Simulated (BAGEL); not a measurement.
**C2H4FNO (SMILES O=CNCF) at HF/3-21G (density fitting with qzvpp-jkfit)**

Wanted: the energy of C2H4FNO. 

The results are computed with BAGEL 1.2.2.

3 further runs of the same task are left out: 3 set aside as unsound or not needed.

## 1. Starting point

The species is C2H4FNO (9 atoms), meant as a singlet with charge 0. SMILES: `O=CNCF`. The N3–H7 distance was set to 2.214 Å, away from the relaxed value. At this shape a bond of the SMILES string is far longer than usual.

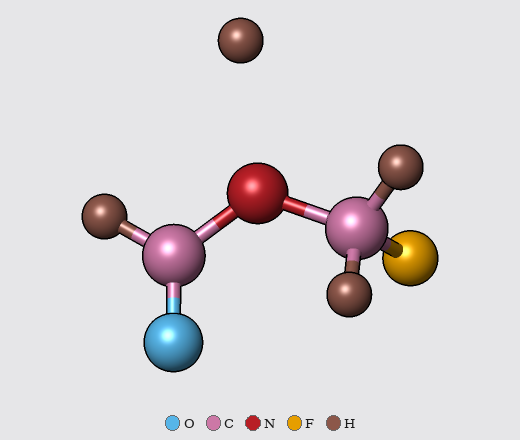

The structure, seen from a chosen angle (oxygen blue, carbon pink, nitrogen red, fluorine amber, hydrogen brown).

## 2. A single-point energy at HF/3-21G (density fitting with qzvpp-jkfit)

input.json reads:

```json
{ "bagel": [

{
  "title": "molecule",
  "basis": "3-21g",
  "df_basis": "qzvpp-jkfit",
  "angstrom": true,
  "geometry": [
    { "atom": "O", "xyz": [      -2.670728,      -0.328524,       1.147060 ] },
    { "atom": "C", "xyz": [      -1.537328,       0.071876,       1.099560 ] },
    { "atom": "N", "xyz": [      -0.600328,      -0.335524,       0.193860 ] },
    { "atom": "C", "xyz": [      -0.909228,      -1.200624,      -0.880940 ] },
    { "atom": "F", "xyz": [      -1.196828,      -0.487624,      -2.031340 ] },
    { "atom": "H", "xyz": [      -1.128928,       0.808376,       1.815660 ] },
    { "atom": "H", "xyz": [       1.372200,       0.669000,       0.225100 ] },
    { "atom": "H", "xyz": [      -1.790328,      -1.782924,      -0.613640 ] },
    { "atom": "H", "xyz": [      -0.057328,      -1.843724,      -1.108740 ] }
  ]
},

{ "title": "hf" },

{ "title": "print", "file": "orbitals.molden", "orbitals": true }

]}
```

Started as:

```console
$ BAGEL_NUM_THREADS=1 BAGEL input.json > input.out
```

The program printed:

```text
* using 1 threads per process

  ===============================================================
  ===============================================================

  *** Geometry ***

  { "atom" : "O", "xyz" : [     -5.046944,     -0.620820,      2.167629 ] },
  { "atom" : "C", "xyz" : [     -2.905129,      0.135826,      2.077867 ] },
  { "atom" : "N", "xyz" : [     -1.134456,     -0.634048,      0.366342 ] },
  { "atom" : "C", "xyz" : [     -1.718192,     -2.268851,     -1.664735 ] },
  { "atom" : "F", "xyz" : [     -2.261677,     -0.921476,     -3.838676 ] },
  { "atom" : "H", "xyz" : [     -2.133365,      1.527609,      3.431100 ] },
  { "atom" : "H", "xyz" : [      2.593082,      1.264227,      0.425377 ] },
  { "atom" : "H", "xyz" : [     -3.383230,     -3.369238,     -1.159612 ] },
  { "atom" : "H", "xyz" : [     -0.108334,     -3.484133,     -2.095215 ] },

  Number of auxiliary basis functions:      453

  Since a DF basis is specified, we compute 2- and 3-index integrals:
    o Being stored without compression. Storage requirement is 0.010 GB

  Number of basis functions:       53
  Number of electrons      :       40

    * METHOD: MOLECULE                             0.13

  *** RHF ***

  === Nuclear Repulsion ===
   173.0143561046

      * DIIS with orbital gradients will be used.

  === RHF iteration (3-21g) ===
      0       -304.60121675          0.03041399           0.03
      1       -304.70060619          0.02681775           0.02
      2       -304.85716874          0.00455461           0.02
      3       -304.86477631          0.00232127           0.03
      4       -304.86766360          0.00097994           0.02
      5       -304.86835023          0.00053553           0.03
      6       -304.86859587          0.00022718           0.03
      7       -304.86866279          0.00009090           0.02
      8       -304.86867009          0.00004669           0.03
      9       -304.86867129          0.00002312           0.03
     10       -304.86867158          0.00001329           0.03
     11       -304.86867169          0.00000803           0.02
     12       -304.86867176          0.00000578           0.02
     13       -304.86867181          0.00000403           0.02
     14       -304.86867185          0.00000231           0.02
     15       -304.86867186          0.00000134           0.02
     16       -304.86867186          0.00000071           0.02
     17       -304.86867187          0.00000049           0.02
     18       -304.86867187          0.00000023           0.02
     19       -304.86867187          0.00000012           0.02
     20       -304.86867187          0.00000007           0.02
     21       -304.86867187          0.00000005           0.03
     22       -304.86867187          0.00000003           0.02
     23       -304.86867187          0.00000002           0.03
     24       -304.86867187          0.00000002           0.02
     25       -304.86867187          0.00000001           0.02
     26       -304.86867187          0.00000001           0.02
    * SCF iteration converged.

    * Permanent dipole moment:
           (   -1.695847,    -0.015170,    -0.361487) a.u.

    * METHOD: HF                                   0.76

    * METHOD: PRINT                                0.01

  ===============================================================
```

Wall time 1.1 s (1 thread of Arm Neoverse V2, shared host).

## 3. What came out

At HF/3-21G (density fitting with qzvpp-jkfit):

| quantity | value |
| --- | --- |
| total energy | -304.86867 Eh |
| dipole moment | 4.41 D |
| HOMO energy | -11.00 eV |
| LUMO energy | -1.61 eV |
| HOMO–LUMO gap | 9.39 eV |

In words: One bond is far stretched, which a spin-restricted single reference describes badly; a broken-symmetry solution may lie lower.
